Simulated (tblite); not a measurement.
**Run report: C₄H₁₀FNSi, geometry relaxation**

System: C₄H₁₀FNSi.
Method: GFN2-xTB geometry optimisation, gas phase (tblite 0.8.0).

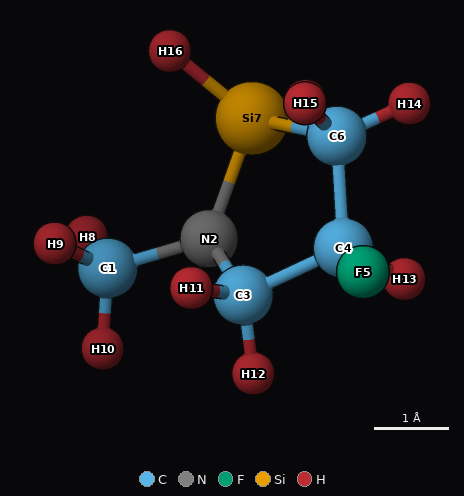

The structure as given in the input (ball-and-stick view, seen at a tilt; atoms are numbered from 1 in the order of the input). Bond lengths as drawn: C–C 1.53 to 1.56 Å, C–F 1.36 Å, C–H 1.09 to 1.11 Å, C–N 1.47 to 1.48 Å, C–Si 1.89 Å, H–Si 1.46 to 1.48 Å and N–Si 1.73 Å.

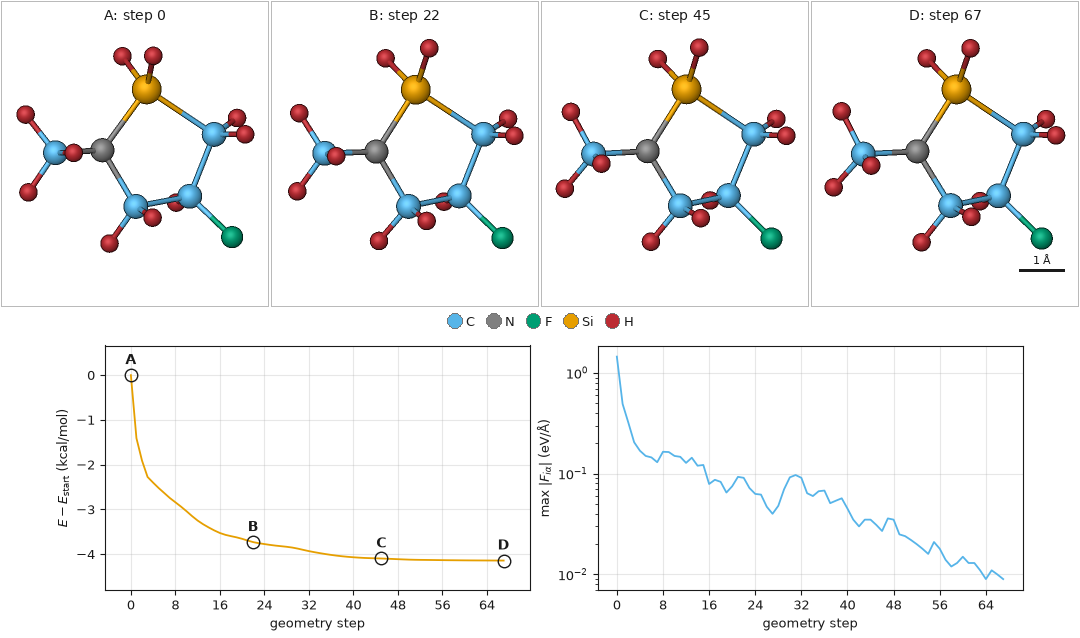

Frames of the relaxation (ball-and-stick view, seen at a tilt) above the curves, on which the letters mark them (steps are counted from 0).

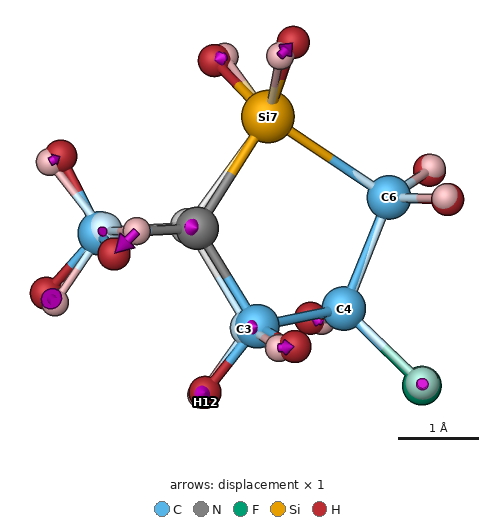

Start (faint) and end (solid) with the displacements as pink arrows, at true length (ball-and-stick view, seen at a tilt). The two geometries are laid on each other by the best rigid fit. H9 moves most after the best rigid fit: 0.41 Å. Largest moves by element: H 0.41 Å, N 0.22 Å, C 0.17 Å, F 0.14 Å, Si 0.05 Å. Among the contacts that change: N2–C3 1.482 → 1.445 Å, C1–N2 1.472 → 1.437 Å, C3–C4 1.558 → 1.527 Å, C4–F5 1.361 → 1.384 Å. Among the angles that change: N2–Si7–H16 109.2° → 116.3°, C1–N2–C3 110.1° → 115.8°, H16–Si7–H17 115.9° → 110.5°. After 67 geometry steps the energy has fallen by 4.14 kcal/mol. The largest force component goes from 1.4 to 0.009 eV/Å. (Atoms are counted from 1 in the order of the input.)

The input and output of the run follow.

Input
```
{"job": {"kind": "relax", "xc": "GFN2-xTB", "basis": "xTB"}, "charge": 0, "multiplicity": 1}
C      2.209800    -0.212400     0.189400
N      0.796700     0.157100     0.371100
C     -0.044500    -1.062000     0.428800
C     -1.523800    -0.574300     0.404500
F     -2.332200    -1.595800     0.010300
C     -1.650300     0.591300    -0.572100
Si     0.014000     1.470300    -0.439700
H      2.858900     0.667900     0.320200
H      2.386600    -0.631800    -0.805400
H      2.514900    -0.947400     0.941300
H      0.118500    -1.705500    -0.448000
H      0.137200    -1.656600     1.326800
H     -1.841000    -0.278100     1.430300
H     -2.486100     1.236000    -0.313900
H     -1.808000     0.226600    -1.584400
H      0.653500     1.684400    -1.739600
H     -0.011000     2.642500     0.470300
```

The first line tells a small driver script what to run in tblite; the rest is the geometry in Å.

Launch command:
```bash
OMP_NUM_THREADS=1 python <driver script> task.json out
```

What the program printed
```
step      E/eV     max force
  0    -627.79521    1.510
  1    -627.85623    0.659
  2    -627.87794    0.420
  3    -627.89380    0.242
  4    -627.89932    0.198
  5    -627.90457    0.203
  6    -627.90936    0.201
  7    -627.91418    0.172
  8    -627.91833    0.185
  9    -627.92250    0.171
 10    -627.92698    0.185
 11    -627.93172    0.196
 12    -627.93604    0.147
 13    -627.93964    0.156
 14    -627.94275    0.139
 15    -627.94561    0.139
 16    -627.94808    0.106
 17    -627.94988    0.094
 18    -627.95114    0.094
 19    -627.95230    0.085
 20    -627.95372    0.090
 21    -627.95541    0.105
 22    -627.95693    0.095
 23    -627.95798    0.073
 24    -627.95880    0.077
 25    -627.95960    0.080
 26    -627.96029    0.062
 27    -627.96086    0.053
 28    -627.96143    0.052
 29    -627.96217    0.072
 30    -627.96320    0.096
 31    -627.96444    0.108
 32    -627.96563    0.094
 33    -627.96667    0.073
 34    -627.96762    0.069
 35    -627.96850    0.076
 36    -627.96931    0.078
 37    -627.97002    0.060
 38    -627.97064    0.060
 39    -627.97116    0.057
 40    -627.97159    0.048
 41    -627.97195    0.042
 42    -627.97224    0.035
 43    -627.97244    0.038
 44    -627.97260    0.037
 45    -627.97277    0.033
 46    -627.97300    0.034
 47    -627.97320    0.038
 48    -627.97345    0.037
 49    -627.97367    0.033
 50    -627.97387    0.028
 51    -627.97401    0.025
 52    -627.97410    0.021
 53    -627.97416    0.018
 54    -627.97422    0.020
 55    -627.97430    0.027
 56    -627.97437    0.023
 57    -627.97444    0.022
 58    -627.97448    0.019
 59    -627.97453    0.018
 60    -627.97458    0.020
 61    -627.97462    0.016
 62    -627.97465    0.015
 63    -627.97468    0.013
 64    -627.97470    0.013
 65    -627.97473    0.011
 66    -627.97475    0.011
 67    -627.97477    0.010
```

Trajectory as extended XYZ (Å, eV, eV/Å), 6 of the 68 frames kept, from step=0 to step=67
```
17
Properties=species:S:1:pos:R:3:forces:R:3 step=0 energy=-627.79521
C     2.2098   -0.2124    0.1894   -0.2650   0.5850   0.3130
N     0.7967    0.1571    0.3711    0.4220  -1.4500   0.0230
C    -0.0445   -1.0620    0.4288   -0.5550   1.0560  -0.2620
C    -1.5238   -0.5743    0.4045    0.7470   0.4100   0.2190
F    -2.3322   -1.5958    0.0103   -0.3700  -0.5390   0.0130
C    -1.6503    0.5913   -0.5721    0.0530   0.2200   0.2350
Si    0.0140    1.4703   -0.4397    0.4660   0.0610   0.3490
H     2.8589    0.6679    0.3202   -0.4140  -0.2040  -0.1170
H     2.3866   -0.6318   -0.8054    0.0130  -0.0170   0.0380
H     2.5149   -0.9474    0.9413   -0.1920   0.0580  -0.0800
H     0.1185   -1.7055   -0.4480    0.0280   0.0800   0.0600
H     0.1372   -1.6566    1.3268    0.1820   0.1610   0.0360
H    -1.8410   -0.2781    1.4303    0.1260  -0.1430  -0.5040
H    -2.4861    1.2360   -0.3139   -0.1120  -0.1190  -0.0390
H    -1.8080    0.2266   -1.5844   -0.0820  -0.1630   0.0630
H     0.6535    1.6844   -1.7396   -0.1130   0.2380  -0.0670
H    -0.0110    2.6425    0.4703    0.0650  -0.2340  -0.2810
17
Properties=species:S:1:pos:R:3:forces:R:3 step=13 energy=-627.93964
C     2.1899   -0.2162    0.2075    0.0790   0.0060   0.0110
N     0.7883    0.0878    0.2863    0.0530   0.0180   0.0560
C    -0.0693   -1.0671    0.3975    0.0210   0.0070  -0.0570
C    -1.5119   -0.5716    0.4061    0.0340   0.0290  -0.0240
F    -2.3445   -1.6159    0.0456   -0.0860   0.0200   0.0440
C    -1.6363    0.5932   -0.5624    0.0120   0.0510   0.0220
Si    0.0517    1.4589   -0.4437   -0.0350   0.0350  -0.0350
H     2.7500    0.7052    0.3313    0.0810   0.0300  -0.0420
H     2.4497   -0.6703   -0.7541    0.0640   0.0110  -0.0760
H     2.4871   -0.9184    0.9868   -0.0600   0.0100   0.1440
H     0.0706   -1.7423   -0.4553   -0.0340  -0.1100  -0.0740
H     0.1643   -1.6271    1.3099    0.0070   0.0100   0.0170
H    -1.8113   -0.2747    1.4192   -0.0090  -0.0280  -0.0580
H    -2.4897    1.2165   -0.3124   -0.0250  -0.0070  -0.0550
H    -1.7913    0.1992   -1.5681   -0.0330   0.0170   0.0690
H     0.5815    1.8405   -1.7630   -0.0670  -0.0420   0.0380
H     0.1143    2.6145    0.4590   -0.0040  -0.0580   0.0180
17
Properties=species:S:1:pos:R:3:forces:R:3 step=27 energy=-627.96086
C     2.2121   -0.2153    0.2252   -0.0110  -0.0020   0.0180
N     0.8012    0.0620    0.2003   -0.0140  -0.0200   0.0060
C    -0.0678   -1.0823    0.3471   -0.0140  -0.0400  -0.0150
C    -1.5042   -0.5618    0.4005   -0.0270  -0.0100   0.0090
F    -2.3828   -1.5836    0.0802    0.0290  -0.0050   0.0160
C    -1.6458    0.6034   -0.5593    0.0010  -0.0060  -0.0080
Si    0.0438    1.4576   -0.4537    0.0390  -0.0330  -0.0130
H     2.7488    0.7254    0.3197    0.0250  -0.0030  -0.0370
H     2.5510   -0.7261   -0.6856   -0.0300   0.0210   0.0330
H     2.4619   -0.8498    1.0795   -0.0230   0.0160   0.0230
H     0.0283   -1.7832   -0.4940    0.0080   0.0000  -0.0330
H     0.1806   -1.6272    1.2664    0.0160  -0.0020  -0.0300
H    -1.7623   -0.2600    1.4209    0.0010   0.0170   0.0350
H    -2.5067    1.2180   -0.3139    0.0080   0.0070   0.0220
H    -1.8060    0.2056   -1.5610   -0.0130   0.0070  -0.0110
H     0.4898    1.8702   -1.7896    0.0270   0.0260   0.0030
H     0.1512    2.5591    0.5075   -0.0230   0.0250  -0.0180
17
Properties=species:S:1:pos:R:3:forces:R:3 step=40 energy=-627.97159
C     2.2130   -0.2141    0.2656   -0.0240   0.0130   0.0160
N     0.8045    0.0438    0.1466   -0.0230   0.0140  -0.0050
C    -0.0649   -1.1031    0.2774    0.0040   0.0150  -0.0100
C    -1.4896   -0.5631    0.4029    0.0270   0.0160   0.0130
F    -2.4004   -1.5714    0.1452    0.0050  -0.0060  -0.0110
C    -1.6553    0.6027   -0.5539    0.0230   0.0120   0.0140
Si    0.0431    1.4471   -0.4784   -0.0160   0.0450   0.0070
H     2.7474    0.7326    0.2697   -0.0090  -0.0030  -0.0260
H     2.5880   -0.8273   -0.5617   -0.0030  -0.0050  -0.0060
H     2.4233   -0.7394    1.2010    0.0140  -0.0140   0.0260
H    -0.0047   -1.7679   -0.5955    0.0040  -0.0030  -0.0240
H     0.2150   -1.6851    1.1624   -0.0140  -0.0160   0.0060
H    -1.6783   -0.2436    1.4342   -0.0170  -0.0110   0.0110
H    -2.4910    1.2348   -0.2655   -0.0060  -0.0350  -0.0200
H    -1.8621    0.2163   -1.5514    0.0020   0.0060   0.0240
H     0.4965    1.9005   -1.7979    0.0060  -0.0230  -0.0090
H     0.1085    2.5493    0.4895    0.0240  -0.0030  -0.0060
17
Properties=species:S:1:pos:R:3:forces:R:3 step=54 energy=-627.97422
C     2.2065   -0.2093    0.2764    0.0130  -0.0070   0.0100
N     0.7990    0.0501    0.1573    0.0160   0.0000   0.0010
C    -0.0649   -1.1024    0.2641   -0.0040   0.0080   0.0030
C    -1.4871   -0.5656    0.4072   -0.0100   0.0040  -0.0020
F    -2.3987   -1.5713    0.1416   -0.0100  -0.0150  -0.0080
C    -1.6558    0.6058   -0.5417    0.0030   0.0060  -0.0070
Si    0.0416    1.4529   -0.4748    0.0050   0.0090   0.0000
H     2.7456    0.7340    0.2412   -0.0100  -0.0050  -0.0090
H     2.5722   -0.8536   -0.5321   -0.0070   0.0080   0.0050
H     2.4225   -0.7037    1.2284    0.0090   0.0010   0.0040
H    -0.0095   -1.7435   -0.6277    0.0100  -0.0030   0.0020
H     0.2184   -1.7069    1.1326   -0.0020  -0.0090   0.0020
H    -1.6739   -0.2582    1.4426    0.0010  -0.0020   0.0010
H    -2.5025    1.2248   -0.2594    0.0090   0.0050   0.0030
H    -1.8527    0.2195   -1.5410   -0.0150  -0.0030  -0.0010
H     0.4979    1.8765   -1.8042   -0.0110   0.0010  -0.0050
H     0.1345    2.5626    0.4797    0.0040   0.0030   0.0010
17
Properties=species:S:1:pos:R:3:forces:R:3 step=67 energy=-627.97477
C     2.2076   -0.2082    0.2816   -0.0050  -0.0010   0.0000
N     0.7991    0.0529    0.1716   -0.0030   0.0010  -0.0040
C    -0.0644   -1.1019    0.2649    0.0030  -0.0020   0.0010
C    -1.4889   -0.5685    0.4040    0.0030  -0.0030  -0.0040
F    -2.3971   -1.5753    0.1282    0.0030   0.0010   0.0000
C    -1.6559    0.6079   -0.5392   -0.0020   0.0010  -0.0020
Si    0.0436    1.4510   -0.4754    0.0010   0.0030   0.0000
H     2.7465    0.7342    0.2296   -0.0010  -0.0040  -0.0040
H     2.5628   -0.8614   -0.5239    0.0050   0.0020   0.0010
H     2.4335   -0.6921    1.2367   -0.0040  -0.0010   0.0030
H    -0.0002   -1.7365   -0.6310   -0.0050   0.0000   0.0010
H     0.2134   -1.7141    1.1300    0.0050   0.0050   0.0050
H    -1.6802   -0.2670    1.4404   -0.0020  -0.0080  -0.0040
H    -2.4976    1.2306   -0.2506    0.0000   0.0040   0.0090
H    -1.8618    0.2264   -1.5386   -0.0020   0.0000  -0.0040
H     0.4862    1.8699   -1.8114    0.0030  -0.0040  -0.0010
H     0.1462    2.5643    0.4730    0.0020   0.0050   0.0020
```

Results in brief

```json
{"quantity": "outcome", "value": "converged"}
{"quantity": "total energy", "value": "−627.9748 eV"}
{"quantity": "hardware", "value": "1 CPU thread, shared host"}
{"quantity": "wall time", "value": "1.5 s"}
{"quantity": "peak memory", "value": "0.18 GiB"}
```

Hardware used: one thread of Intel Xeon at 2.5 GHz. The machine was shared with other jobs.
